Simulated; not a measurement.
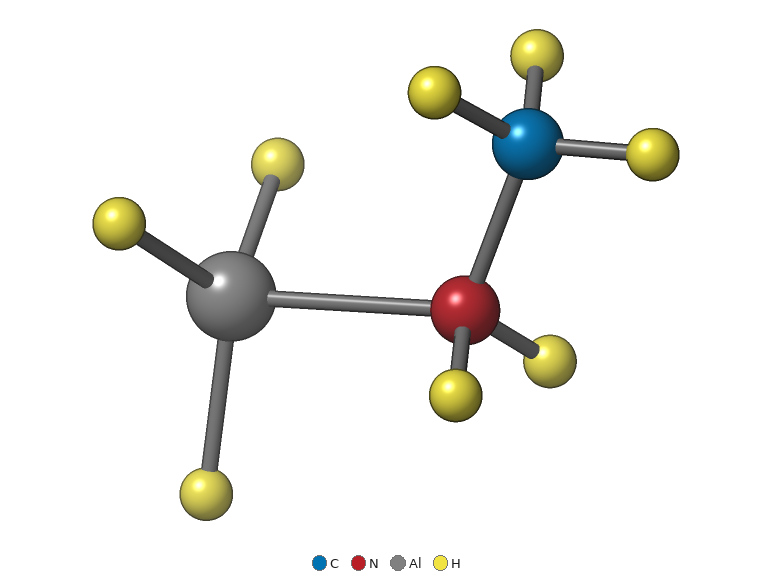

Computed geometry: PBE0-D4/def2-TZVP optimisation. No frequency run is at hand to confirm it as a minimum. Properties computed with RKS PBE0-D4/def2-TZVPP.

What does the calculation give?

The species is CH8AlN.
- HOMO energy (Kohn–Sham orbital): −7.39 eV
- LUMO energy (Kohn–Sham orbital): −0.10 eV
- HOMO–LUMO gap: 7.29 eV
- dispersion correction: −13.7 kJ/mol

Time and hardware: the PBE0-D4/def2-TZVPP run behind this (11 atoms in its input) took 2.9 s on 2 threads of Arm Neoverse V2. The host was shared, and the program was a development build.
